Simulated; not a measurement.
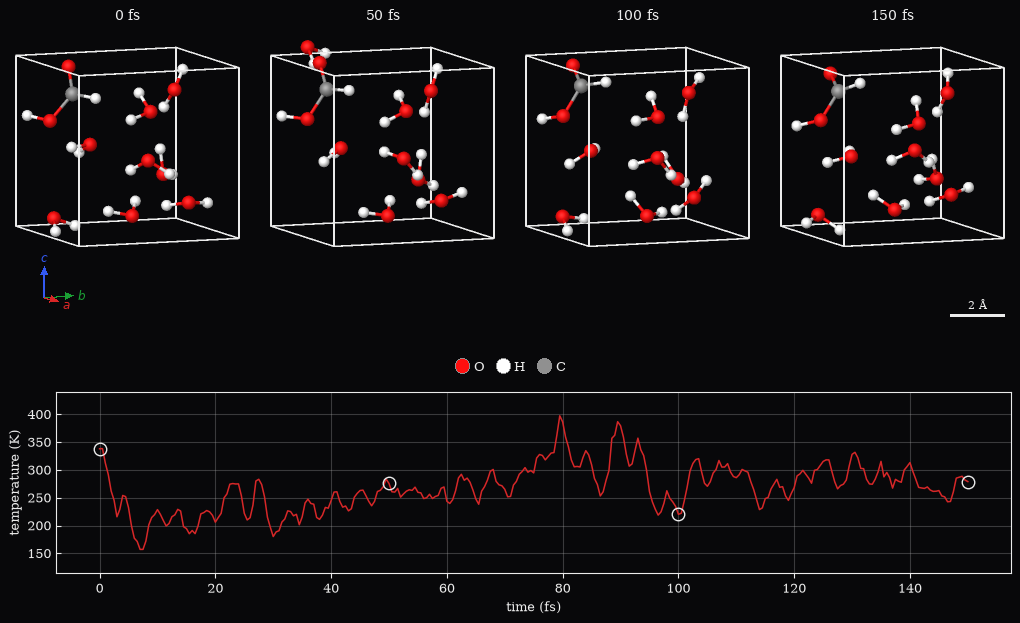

A Born-Oppenheimer molecular dynamics run of a periodic cell with 8 H2O + 1 HCOOH at 1.158 g/cm³, 150 fs long. Frames and the history of the run. The picture is a ball-and-stick view of the simulation cell, seen slightly off an axis. Atoms that leave the cell re-enter on the other side.

The calculation used DFT PBE, scalar-relativistic, plane waves, PAW. Set-up: plane-wave cutoff 420 eV; k-point mesh 1 × 1 × 1; Fermi-Dirac smearing 0.02 eV; Langevin thermostat (NVT); set temperature 350 K; time step 0.5 fs; friction 0.02 per fs.

> What happens in this trajectory?

The mean temperature in the second half is 291 K (standard deviation 35 K). The potential energy in the second half lies on average 21.8 meV per atom above the first frame. Root-mean-square distances from the starting positions over the second half, with the common drift of all atoms taken out: H 0.57 Å, O 0.38 Å, C 0.36 Å. The heavy atoms stay within a fraction of a molecule's size of their starting places; so short a run doesn't tell a liquid from a solid.

Limits of the set-up: the periodic images lie only 6.5 Å apart, so the values are limited by the cell's size.

The run took 7.7 min on 1 thread of Arm Neoverse V1, on a shared host, peak memory 0.44 GiB.
